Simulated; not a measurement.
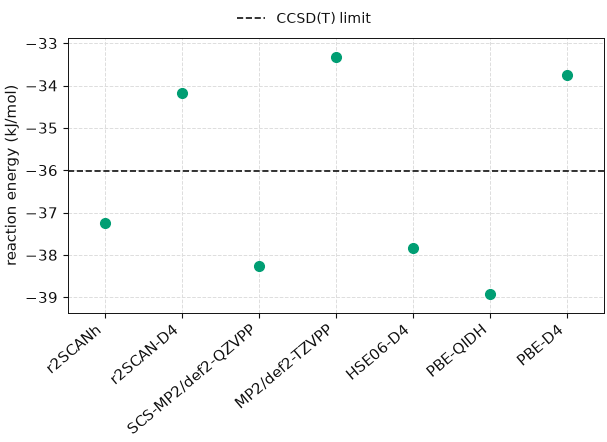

Electronic reaction energy of C₄H₇F (FCC1CC1) + H₂ ([H][H]) → C₃H₆ (C1CC1) + CH₃F (CF) (SMILES in brackets) at several levels (functionals in def2-TZVPP unless a basis is named), isolated molecules at PBE0-D4 triple-zeta geometries, minima by their frequencies, no zero-point or thermal terms. The line is frozen-core CCSD(T) at the basis limit (MP2 extrapolated from triple and quadruple zeta, plus CCSD(T) less MP2 in a smaller set). PBE-QIDH holds a correlation term that converges slowly with the basis, so part of the distance to the limit is basis error. No dispersion term is added to r2SCANh and PBE-QIDH. The distance of SCS-MP2/def2-QZVPP and MP2/def2-TZVPP to the limit includes basis error.

**Which level comes closest to the line (CCSD(T) limit), and which misses most?**

Closest r2SCANh (−37.3 kJ/mol), against −36.0 kJ/mol; farthest PBE-QIDH (−38.9 kJ/mol).

**Give the values.**

| level | kJ/mol | less CCSD(T) limit |
| --- | --- | --- |
| r2SCANh | −37.3 | −1.2 |
| r2SCAN-D4 | −34.2 | 1.8 |
| SCS-MP2/def2-QZVPP | −38.3 | −2.2 |
| MP2/def2-TZVPP | −33.3 | 2.7 |
| HSE06-D4 | −37.8 | −1.8 |
| PBE-QIDH | −38.9 | −2.9 |
| PBE-D4 | −33.8 | 2.3 |
| CCSD(T) limit | −36.0 | 0.0 |

Known limits of this run: one conformer of each flexible molecule.
